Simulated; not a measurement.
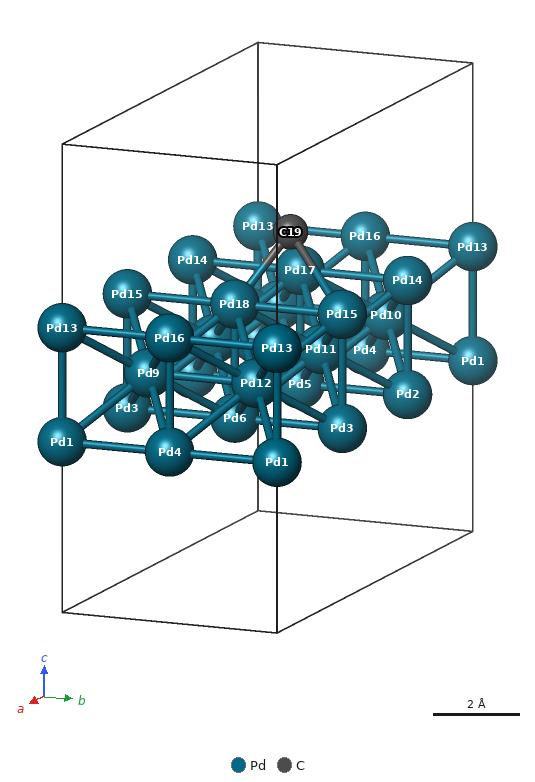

Fig. 1: The structure as given in the input (ball-and-stick view of the cell of the calculation, with the vacuum cut short, seen slightly off an axis; atoms are numbered from 1 in the order of the input). An atom can appear more than once, as a periodic image. Near neighbours in the periodic cell (some may lie outside the picture): Pd has 7 Pd at 2.75 Å; Pd has 10 Pd at 2.75 Å; Pd has 1 C at 2.20 to 2.76 Å and 7 Pd at 2.75 Å; C has 2 Pd at 2.20 to 2.76 Å.

# Geometry relaxation, with input and output: Pd18C (part 1 of 2)

System: Pd18C (slab, 19 atoms in the cell).
Method: DFT PBEsol, scalar-relativistic, plane waves, PAW, PAW set soft_1, no spin polarisation.

The input holds or restrains some coordinates. It belongs to a series of runs on one base structure; here: start relaxed. Figures and captions count atoms from 1; the log counts them from 0 in places.

**Input**
```yaml
accuracy: low
crystal:
  lattice:
    - [11.67, 0.0, 0.0]
    - [0.0, 5.501291, 0.0]
    - [0.0, 0.0, 15.750645]
  atoms:
    - { symbol: Pd, position: [0.0, 0.0, 0.0634895] }
    - { symbol: Pd, position: [0.3333333, 0.0, 0.0634895] }
    - { symbol: Pd, position: [0.6666667, 0.0, 0.0634895] }
    - { symbol: Pd, position: [0.0, 0.5, 0.0634895] }
    - { symbol: Pd, position: [0.3333333, 0.5, 0.0634895] }
    - { symbol: Pd, position: [0.6666667, 0.5, 0.0634895] }
    - { symbol: Pd, position: [0.1666667, 0.25, 0.150808] }
    - { symbol: Pd, position: [0.5, 0.25, 0.150808] }
    - { symbol: Pd, position: [0.8333333, 0.25, 0.150808] }
    - { symbol: Pd, position: [0.1666667, 0.75, 0.150808] }
    - { symbol: Pd, position: [0.5, 0.75, 0.150808] }
    - { symbol: Pd, position: [0.8333333, 0.75, 0.150808] }
    - { symbol: Pd, position: [0.0, 0.0, 0.2381265] }
    - { symbol: Pd, position: [0.3333333, 0.0, 0.2381265] }
    - { symbol: Pd, position: [0.6666667, 0.0, 0.2381265] }
    - { symbol: Pd, position: [0.0, 0.5, 0.2381265] }
    - { symbol: Pd, position: [0.3333333, 0.5, 0.2381265] }
    - { symbol: Pd, position: [0.6666667, 0.5, 0.2381265] }
    - { symbol: C, position: [0.5558363, 0.6580054, 0.3365351] }
basis:
  ecutwfc: 420.0
kpoints:
  mp_grid: { grid: [1, 3, 1] }
hamiltonian:
  xc: pbesol
  pseudopotentials: { kind: paw, paw: { folder: soft_1 } }
scf:
  occupations: { method: fermi_dirac, width: 0.05 }
  lower_state_search: "off"
relax:
  f_tol: 0.08
  max_steps: 25
  adjacent_minimum: "off"
  constraints: [{ sites: [0, 1, 2, 3, 4, 5] }]
output:
  write_density: true
  write_potential: true
  elf: true
  volumetric_format: npy
```

Machine: 4 threads of Intel Xeon @ 2.50GHz (Skylake/Cascade Lake), 12 GiB of memory available, shared host.

Launch command:
```bash
dft run input.yaml --threads 4 --pin off --max-ram 10240MiB --backend cpu --events-out ev --progress --plain --runs-dir out
```

**Output**
```
Warning: [file] the record states the generating functional pbe (its physics header spells it `PBE`), which answers neither for hamiltonian.xc's functional nor for the pbesol family's — results may be inconsistent (PPs are generated against a specific XC)
Warning: [file] the record states the generating functional pbe (its physics header spells it `PBE`), which answers neither for hamiltonian.xc's functional nor for the pbesol family's — results may be inconsistent (PPs are generated against a specific XC)
Engine: dft, x86_64-unknown-linux-gnu
Pseudopotentials: kind: paw
Pseudopotential: Pd, paw, valence charge 18, recommended cutoff 420 eV (normal), [file]
Pseudopotential: C, paw, valence charge 4, recommended cutoff 420 eV (normal), [file]
Functional definition: PBEsol
  exchange = pbesol_x
  correlation = pbesol_c
Crystal: 19 atoms, lattice volume = 1011.192 Å³
Basis set: ecut = 420 eV, 19757 PW (Γ), exchange–correlation on 160×80×216 points (8 copies of the dense FFT grid, shifted against one another)
Bands: 197, of which v1, the nominal top of the filled ones, is band 164 counted from 1 (163 counted from 0)
Symmetry: 1 space group operations
Space group: P1 (ITA 1), of the structure as read, at distance tolerance 1.0e-4 Å
k-points: 2 of 3 (time reversal used)
Non-local potential: Pd, projectors of the file, l = 0: 2, l = 1: 2, l = 2: 2, l = 3: 1
Non-local potential: C, projectors of the file, l = 0: 2, l = 1: 2, l = 2: 1
PAW form: soft (Blöchl's): semilocal exchange-correlation on the pseudo side does not see the compensation charge
PAW frozen core: Pd, regenerated for the run's functional, and the local potential with it (the file was generated under x = pbe(κ = 0.804, μ = 0.2195149727645171), c = pbe(β = 0.06672455060314922))
PAW frozen core: C, regenerated for the run's functional, and the local potential with it (the file was generated under x = pbe(κ = 0.804, μ = 0.2195149727645171), c = pbe(β = 0.06672455060314922))
PAW one-centre angular grid: Pd, 590 points (default); XC on 64 Gauss nodes
PAW one-centre angular grid: C, 110 points (default); XC on 64 Gauss nodes
Initial density: superposition of atomic densities (neutral atoms: chi_scale 0, normalization atom)
Initial wavefunctions: pseudopotential atomic-orbital guess
Functional: x = pbesol(κ = 0.804, μ = 0.12345679012345678), c = pbesol(β = 0.046)
SCF iter   1: F=—  HF=-124572.427592 eV  |F-HF|=—  |Δ(HF+E_count)|=         —  Δρ=1.05e-1  dr2=1.77e2  ethr=3.10e-3  ⟨swp⟩=7.5  Hψ=1497  notcnv=0  defer=22
preconditioner: auto → LDOS  [metal: Δε(μ)=0.051 eV  Ē_g=4.999 eV  σ=0.050 eV  W_gap=0.24  n_scr=180 (ndim 8)  ℏωp=15.8 eV  f_vac=0.631  D(μ)=47.93/eV (n_scr^D=440)  β→1.0]
SCF iter   2: F=—  HF=-124565.916051 eV  |F-HF|=—  |Δ(HF+E_count)|=    6.51e0  Δρ=1.01e-1  dr2=1.05e2  ethr=3.10e-3  ⟨swp⟩=4.0  Hψ=1049  notcnv=0  defer=33
SCF iter   3: F=—  HF=-124546.548500 eV  |F-HF|=—  |Δ(HF+E_count)|=    1.94e1  Δρ=1.86e-2  dr2=8.72e0  ethr=3.10e-3  ⟨swp⟩=3.0  Hψ=1001  notcnv=0  defer=45
SCF iter   4: F=—  HF=-124546.378343 eV  |F-HF|=—  |Δ(HF+E_count)|=   1.70e-1  Δρ=8.91e-3  dr2=2.37e0  ethr=2.66e-3  ⟨swp⟩=3.0  Hψ=683  notcnv=0  defer=33
SCF iter   5: F=—  HF=-124546.315523 eV  |F-HF|=—  |Δ(HF+E_count)|=   6.28e-2  Δρ=4.93e-3  dr2=4.64e-1  ethr=7.22e-4  ⟨swp⟩=2.5  Hψ=430  notcnv=0  defer=33
SCF iter   6: F=—  HF=-124546.297550 eV  |F-HF|=—  |Δ(HF+E_count)|=   1.80e-2  Δρ=2.78e-3  dr2=1.51e-1  ethr=1.41e-4  ⟨swp⟩=2.0  Hψ=480  notcnv=0  defer=33
SCF iter   7: F=—  HF=-124546.292471 eV  |F-HF|=—  |Δ(HF+E_count)|=   5.08e-3  Δρ=1.41e-3  dr2=5.00e-2  ethr=4.61e-5  ⟨swp⟩=2.0  Hψ=368  notcnv=0  defer=33
SCF iter   8: F=—  HF=-124546.290212 eV  |F-HF|=—  |Δ(HF+E_count)|=   2.26e-3  Δρ=6.02e-4  dr2=6.99e-3  ethr=1.52e-5  ⟨swp⟩=1.5  Hψ=395  notcnv=0  defer=33
SCF iter   9: F=—  HF=-124546.290117 eV  |F-HF|=—  |Δ(HF+E_count)|=   9.45e-5  Δρ=2.54e-4  dr2=1.21e-3  ethr=2.13e-6  ⟨swp⟩=2.0  Hψ=504  notcnv=0  defer=33
SCF iter  10: F=—  HF=-124546.290060 eV  |F-HF|=—  |Δ(HF+E_count)|=   5.71e-5  Δρ=1.02e-4  dr2=2.25e-4  ethr=3.70e-7  ⟨swp⟩=2.0  Hψ=541  notcnv=0  defer=33
SCF iter  11: F=-124546.290046 eV  HF=-124546.290067 eV  |F-HF|=2.16e-5  |Δ(HF+E_count)|=   6.76e-6  Δρ=4.66e-5  dr2=3.94e-5  ethr=3.05e-8  ⟨swp⟩=11.5  Hψ=3555  notcnv=0
SCF 1 converged in 11 iterations: F = -124546.290046 eV  dr2 = 3.94e-5
  greatest PAW one-centre occupation: 0.999 electrons in one spin orbital (limit 2), on the Pd atom at site 1 (counted from 0), in its partial waves of l = 0
relax step   1: F+E_penalty+E_count = -124546.29004550 eV  Δ(F+E_penalty+E_count) = +0.000e0 eV  max|allowed force component| = 4.006e0 eV/Å  Δτ_max = 0.0000 Å  (11 SCF iters, dr2 threshold 1.00e-4 eV, accepted)
Initial density: handed on by an earlier stage of this run
Initial wavefunctions: those handed on with the density
iter 1 solved again at ethr=2.07e-4 eV; its pass at ethr=3.10e-3 eV (dr2=6.80e-1 eV) is discarded
SCF iter   1: F=—  HF=-124547.488625 eV  |F-HF|=—  |Δ(HF+E_count)|=         —  Δρ=7.14e-3  dr2=6.55e-1  ethr=2.07e-4  ⟨swp⟩=2.0  Hψ=1529  notcnv=0  defer=35
preconditioner: auto → LDOS  [metal: Δε(μ)=0.013 eV  Ē_g=5.738 eV  σ=0.050 eV  W_gap=0.07  n_scr=180 (ndim 8)  ℏωp=15.8 eV  f_vac=0.624  D(μ)=44.34/eV (n_scr^D=388)  β→1.0]
SCF iter   2: F=—  HF=-124547.435987 eV  |F-HF|=—  |Δ(HF+E_count)|=   5.26e-2  Δρ=3.22e-3  dr2=1.49e-1  ethr=2.00e-4  ⟨swp⟩=2.0  Hψ=682  notcnv=0  defer=35
SCF iter   3: F=—  HF=-124547.419093 eV  |F-HF|=—  |Δ(HF+E_count)|=   1.69e-2  Δρ=1.52e-3  dr2=4.18e-2  ethr=4.55e-5  ⟨swp⟩=2.0  Hψ=718  notcnv=0  defer=35
SCF iter   4: F=—  HF=-124547.416081 eV  |F-HF|=—  |Δ(HF+E_count)|=   3.01e-3  Δρ=6.56e-4  dr2=9.69e-3  ethr=1.28e-5  ⟨swp⟩=2.0  Hψ=482  notcnv=0  defer=35
SCF iter   5: F=—  HF=-124547.415386 eV  |F-HF|=—  |Δ(HF+E_count)|=   6.95e-4  Δρ=2.43e-4  dr2=1.39e-3  ethr=2.95e-6  ⟨swp⟩=2.0  Hψ=464  notcnv=0  defer=35
SCF iter   6: F=—  HF=-124547.415366 eV  |F-HF|=—  |Δ(HF+E_count)|=   2.01e-5  Δρ=1.13e-4  dr2=2.88e-4  ethr=4.24e-7  ⟨swp⟩=2.0  Hψ=485  notcnv=0  defer=35
SCF iter   7: F=-124547.415308 eV  HF=-124547.415356 eV  |F-HF|=4.83e-5  |Δ(HF+E_count)|=   9.56e-6  Δρ=5.94e-5  dr2=6.78e-5  ethr=3.05e-8  ⟨swp⟩=11.0  Hψ=3580  notcnv=0
SCF 2 converged in 7 iterations: F = -124547.415308 eV  dr2 = 6.78e-5
relax step   2: F+E_penalty+E_count = -124547.41530769 eV  Δ(F+E_penalty+E_count) = -1.125e0 eV  max|allowed force component| = 3.707e0 eV/Å  Δτ_max = 0.1945 Å  (7 SCF iters, dr2 threshold 1.00e-4 eV, accepted)
SCF iter   1: F=—  HF=-124548.278468 eV  |F-HF|=—  |Δ(HF+E_count)|=         —  Δρ=8.03e-3  dr2=8.27e-1  ethr=1.95e-3  ⟨swp⟩=4.5  Hψ=989  notcnv=0  defer=25
preconditioner: auto → LDOS  [metal: Δε(μ)=0.036 eV  Ē_g=5.794 eV  σ=0.050 eV  W_gap=0.17  n_scr=180 (ndim 8)  ℏωp=15.8 eV  f_vac=0.627  D(μ)=41.14/eV (n_scr^D=346)  β→1.0]
SCF iter   2: F=—  HF=-124548.192896 eV  |F-HF|=—  |Δ(HF+E_count)|=   8.56e-2  Δρ=3.93e-3  dr2=1.51e-1  ethr=2.52e-4  ⟨swp⟩=3.0  Hψ=916  notcnv=0  defer=35
SCF iter   3: F=—  HF=-124548.176123 eV  |F-HF|=—  |Δ(HF+E_count)|=   1.68e-2  Δρ=1.46e-3  dr2=3.32e-2  ethr=4.61e-5  ⟨swp⟩=2.5  Hψ=722  notcnv=0  defer=35
SCF iter   4: F=—  HF=-124548.172433 eV  |F-HF|=—  |Δ(HF+E_count)|=   3.69e-3  Δρ=4.68e-4  dr2=5.33e-3  ethr=1.01e-5  ⟨swp⟩=2.0  Hψ=639  notcnv=0  defer=35
SCF iter   5: F=—  HF=-124548.172074 eV  |F-HF|=—  |Δ(HF+E_count)|=   3.59e-4  Δρ=2.10e-4  dr2=1.14e-3  ethr=1.63e-6  ⟨swp⟩=2.0  Hψ=520  notcnv=0  defer=35
[...]
relax step   3: F+E_penalty+E_count = -124548.17204698 eV  Δ(F+E_penalty+E_count) = -7.567e-1 eV  max|allowed force component| = 1.307e0 eV/Å  Δτ_max = 0.1949 Å  (7 SCF iters, dr2 threshold 1.00e-4 eV, accepted)
preconditioner: auto → LDOS  [metal: Δε(μ)=0.015 eV  Ē_g=5.831 eV  σ=0.050 eV  W_gap=0.08  n_scr=180 (ndim 8)  ℏωp=15.8 eV  f_vac=0.630  D(μ)=41.37/eV (n_scr^D=354)  β→1.0]
relax step   4: F+E_penalty+E_count = -124548.78522341 eV  Δ(F+E_penalty+E_count) = -6.132e-1 eV  max|allowed force component| = 1.654e0 eV/Å  Δτ_max = 0.1976 Å  (7 SCF iters, dr2 threshold 1.00e-4 eV, accepted)
preconditioner: auto → LDOS  [metal: Δε(μ)=0.008 eV  Ē_g=5.883 eV  σ=0.050 eV  W_gap=0.04  n_scr=180 (ndim 8)  ℏωp=15.8 eV  f_vac=0.632  D(μ)=40.43/eV (n_scr^D=336)  β→1.0]
relax step   5: F+E_penalty+E_count = -124549.36554152 eV  Δ(F+E_penalty+E_count) = -5.803e-1 eV  max|allowed force component| = 1.498e0 eV/Å  Δτ_max = 0.1949 Å  (7 SCF iters, dr2 threshold 1.00e-4 eV, accepted)
preconditioner: auto → LDOS  [metal: Δε(μ)=0.009 eV  Ē_g=5.989 eV  σ=0.050 eV  W_gap=0.05  n_scr=180 (ndim 8)  ℏωp=15.8 eV  f_vac=0.634  D(μ)=40.13/eV (n_scr^D=332)  β→1.0]
  greatest PAW one-centre occupation: 0.999 electrons in one spin orbital (limit 2), on the Pd atom at site 14 (counted from 0), in its partial waves of l = 0
relax step   6: F+E_penalty+E_count = -124549.67824408 eV  Δ(F+E_penalty+E_count) = -3.127e-1 eV  max|allowed force component| = 1.103e0 eV/Å  Δτ_max = 0.1950 Å  (7 SCF iters, dr2 threshold 1.00e-4 eV, accepted)
preconditioner: auto → LDOS  [metal: Δε(μ)=0.015 eV  Ē_g=6.011 eV  σ=0.050 eV  W_gap=0.07  n_scr=180 (ndim 8)  ℏωp=15.8 eV  f_vac=0.636  D(μ)=41.42/eV (n_scr^D=358)  β→1.0]
relax step   7: F+E_penalty+E_count = -124550.02663126 eV  Δ(F+E_penalty+E_count) = -3.484e-1 eV  max|allowed force component| = 1.196e0 eV/Å  Δτ_max = 0.1950 Å  (8 SCF iters, dr2 threshold 1.00e-4 eV, accepted)
preconditioner: auto → LDOS  [metal: Δε(μ)=0.016 eV  Ē_g=6.030 eV  σ=0.050 eV  W_gap=0.08  n_scr=180 (ndim 8)  ℏωp=15.8 eV  f_vac=0.637  D(μ)=41.94/eV (n_scr^D=358)  β→1.0]
relax step   8: F+E_penalty+E_count = -124550.20711850 eV  Δ(F+E_penalty+E_count) = -1.805e-1 eV  max|allowed force component| = 6.384e-1 eV/Å  Δτ_max = 0.2000 Å  (7 SCF iters, dr2 threshold 1.00e-4 eV, accepted)
preconditioner: auto → LDOS  [metal: Δε(μ)=0.022 eV  Ē_g=6.044 eV  σ=0.050 eV  W_gap=0.11  n_scr=180 (ndim 8)  ℏωp=15.8 eV  f_vac=0.638  D(μ)=42.28/eV (n_scr^D=358)  β→1.0]
relax step   9: F+E_penalty+E_count = -124550.24535086 eV  Δ(F+E_penalty+E_count) = -3.823e-2 eV  max|allowed force component| = 5.125e-2 eV/Å  Δτ_max = 0.1240 Å  (7 SCF iters, dr2 threshold 1.00e-4 eV, accepted)
preconditioner: auto → LDOS  [metal: Δε(μ)=0.023 eV  Ē_g=6.040 eV  σ=0.050 eV  W_gap=0.12  n_scr=180 (ndim 8)  ℏωp=15.8 eV  f_vac=0.638  D(μ)=42.34/eV (n_scr^D=358)  β→1.0]
relax step  10: F+E_penalty+E_count = -124550.24538683 eV  Δ(F+E_penalty+E_count) = -3.597e-5 eV  max|allowed force component| = 5.074e-2 eV/Å  Δτ_max = 0.0000 Å  (6 SCF iters, accepted)
```

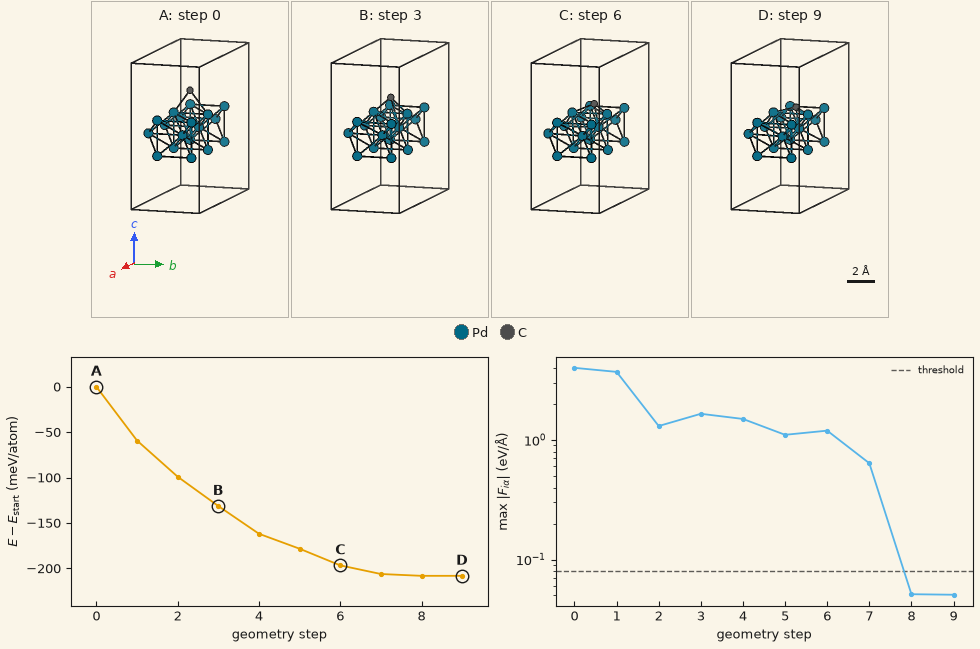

Fig. 2: Frames of the restrained relaxation (ball-and-stick view of the cell of the calculation, with the vacuum cut short (origin shifted), seen slightly off an axis) above the curves, on which the letters mark them (the first geometry is step 0 here and step 1 in the log).

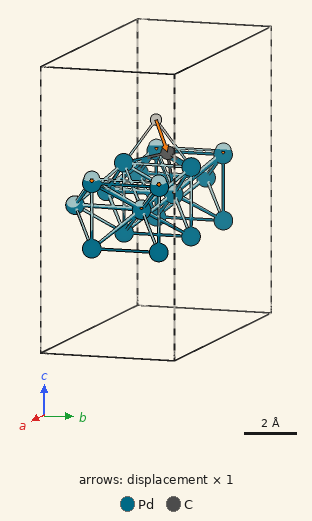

Fig. 3: Start (faint) and end (solid) with the displacements as orange arrows, at true length (ball-and-stick view of the cell of the calculation, with the vacuum cut short (origin shifted), seen slightly off an axis). The largest move is that of C19, 1.37 Å. Largest moves by element: C 1.37 Å, Pd 0.18 Å. The cell doesn't change. Among the contacts that change: Pd11–C19 3.039 → 1.886 Å, Pd15–C19 2.760 → 1.880 Å, Pd18–C19 2.198 → 1.874 Å, Pd1–Pd13 2.751 → 2.573 Å. New near contacts form: Pd11–C19 (3.04 → 1.89 Å), Pd15–C19 (2.76 → 1.88 Å). Among the angles that change: Pd15–C19–Pd18 66.3° → 95.1°. After 9 geometry steps the energy has fallen by 208 meV per atom. Largest force component left free by the constraints: 4 eV/Å at the start, 0.051 eV/Å at the end. (Atoms are counted from 1 in the order of the input.)

```
NSCF: frozen V_eff on 2 k-points
the band table was solved once a step of the walk had ended and its energy, with any forces and stress, was formed, with the checks that follow a solve (1854 applications of the Hamiltonian). They found nothing against the state; the energy, forces and stress were not computed again (output.eigenvalues in the input reference)
WARN: The output density's exchange-correlation potential varies sharply where the density is thin. Do not read a vacuum level from v_tot or v_xc, or from such a field of the output density. On a cell that repeats whose density bears no net charge and no dipole along the vacuum's axis use v_es (v_loc + v_h of the components); under efield.dipole_correction with no amplitude use v_es + v_field, which holds any external_charges[].barrier, or the levels of the report's work_function block, which leave it out; under a non-zero efield.amplitude the vacuum is tilted and has no level; on a cell that repeats and bears such a dipole with no correction it is tilted too, and efield.dipole_correction with no amplitude gives each side of its ramp a level where efield: is served; in a cell that repeats whose density bears a net charge (total_charge, or a fill off its count) it is curved and has none; of a slab under crystal.periodic whose density bears no net charge use v_es, which has a level on each side, short of where the two are joined; of another it falls or rises all the way out and has none; of a slab beside external_charges read slab_vacuum_level instead, which it has where they leave it neutral. The grid or the basis barely resolves most such structure, and the values can differ between equally converged runs; as a rule a tighter scf.convergence.dr2_threshold does not remove it. Where the density itself ripples (under the LDA too) a higher basis.ecutwfc lessens it. The files hold the spikes' plane waves up to the density's cutoff. Files: v_tot_of_output_density and the like, and their columns of v_z.tsv (output.write_potential); v_xc_of_output_density and the like, and their columns of v_comp_z.tsv (output.write_potential_components). Measured: with its Gaussian average of σ = 0.25 Å subtracted twice, the exchange-correlation potential is over 0.1 eV at 48 of the grid points where the equally averaged density (valence and model cores) is under 1e-3 e/Å³, and 0.230 eV at the most among them, at an averaged density of 6.0e-8 e/Å³. The input density's (outcome.potential() and, of a run that writes arrays, v_tot and v_xc) is over 0.1 eV, so measured, at 109 points of its own thin density, 0.132 eV at the most. See output.write_potential in the manual, Limitations
Free energy (F): -124550.245387 eV
Harris-Foulkes:  -124550.245387 eV  (|F-HF|=8.24e-9)
Internal energy: -124549.898126 eV  (E = F + TS)
E sigma→0 (E₀):  -124550.071757 eV
Entropy (-TS):   -0.347260 eV (-18.277 meV/atom)
Fermi energy:    1.666971 eV
--- Per-component energies (eV) ---
  E_band       = -8246.312813
  E_kinetic    = 8154.073889
[...]
  E_local      = -259528.931206  (includes V_loc(G=0)·N_el)
  E_nonlocal   = 6747.628811
  E_hartree    = 123630.670006
  E_xc         = -2502.170312
  E_vxc        = -3171.973380  (∫ρ·V_xc dr)
  E_paw        = -67522.183923  (= ΣΔE_a)
  E_vpaw       = -7708.453858  (= ΣTr[D̂ρ^β])
  E_aug_tail   = 0.003992  (compensation charges beyond the density's cutoff)
  E_ewald      = 66465.544063
  E_core_change = 5.466554  (= ΣΔE_core)
  E_smearing   = -0.347260  (= −TS)
  E_closure    = -0.000000  (closes the sum)
  Σ components = -124550.245387   (vs F -124550.245387, Δ=0.00e0)
```

Run time: the PBEsol relaxation behind this (19 atoms in its input) took 89 s of wall time on 4 threads of Intel Xeon Platinum 8259CL (Skylake/Cascade Lake). The machine was shared, and the program was a development build.
